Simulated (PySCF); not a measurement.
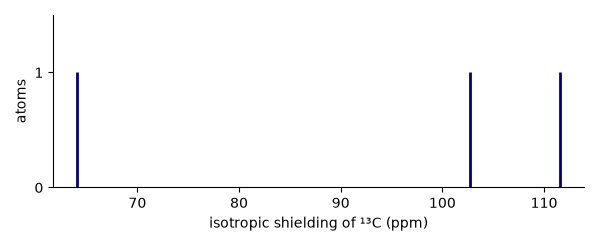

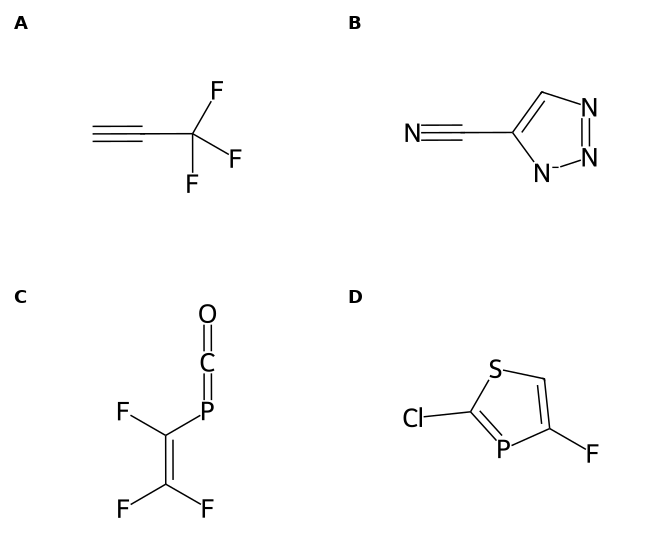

The sticks are computed shieldings of one of the molecules, for one fixed geometry (GFN2-xTB) with near-equal lines merged to their mean. Low shielding means a high chemical shift. Method: GIAO PBE0/pcSseg-1 NMR shielding, non-relativistic, gas phase (PySCF 2.14.0).

**Match the spectrum to a structure.**

A, `C#CC(F)(F)F`. Its 3 C atoms give lines at 64.1, 102.8, 111.5 ppm.

The geometry is semi-empirical. Around P such bond lengths and angles can be off by a tenth of an ångström or more and by several degrees, and values that hang on the shape move with them.

Timing: 4 timed runs behind this (PBE0/pcSseg-1 NMR shielding; inputs of 7 to 8 atoms) took 27 to 44 s of wall time each, on one thread (processor not recorded).
